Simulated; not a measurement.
# The potential step between two gates: 1T-FeClI bilayer, AA

Two oppositely charged gates put a neutral stack in a displacement field D. The voltage between them is D/ε₀ times an electrical distance, shorter than the real one because the stack screens.

Set-up. Plane waves with PAW datasets (the program's set soft_2), PBEsol-D3(BJ); isolated slab, charged sheets 4.5 Å from the outer atoms behind model barriers, atoms held. Voltages count from the uncharged case.

| run | D/ε₀ (V/nm) | step in an electron's potential, upper less lower gate (eV) |
| --- | --- | --- |
| run 1 | −1.810 | −1.330 |
| run 2 | 0.000 | 0.000 |
| run 3 | 0.905 | 0.665 |
| run 4 | 1.810 | 1.330 |
| run 5 | 2.714 | 1.995 |
| run 6 | 3.619 | ? |

Q: Estimate the withheld value from the rows shown.

A least-squares line through the 5 rows shown has slope 0.7349 and intercept 0.0001; no row lies more than 0.001 eV off it. The size of the slope, 0.735 nm, is the electrical distance; the sheets are 1.800 nm apart, and screening reaches beyond the outer atoms. At 3.619 it gives 0.7349 × 3.619 + 0.0001 = 2.660 eV, beyond the rows fitted. Rounding and scatter of the rows alone allow about ±0.001 eV there.

The run itself gives 2.660 eV: a miss of 0.000 eV, or 0.0 % of the value. Screening stays linear to within 1 % over this range.

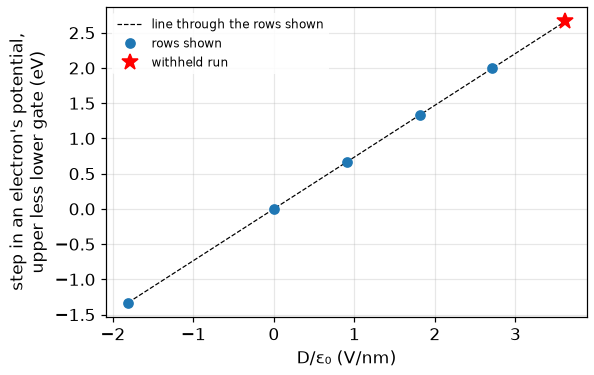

The fit and the withheld run.

**Limits.** The gates are model sheets, not atoms. Spin-orbit coupling is left out, which changes the bands of elements this heavy.

Measured cost of this study's runs, whether or not they are used above (PBEsol-D3(BJ), spin-polarised, FeICl, 6 atoms, cutoff 420 eV), all on 8 threads of Arm Neoverse V2, shared host:

| run | k-mesh | runs | wall time |
| --- | --- | --- | --- |
| cell relaxation | 12×12×1 | 1 | 6.3 min |
| SCF, bands and DOS | 24×24×1 | 3 | 2 min each |
| SCF and bands | 24×24×1 | 3 | 1.9 to 2 min each |
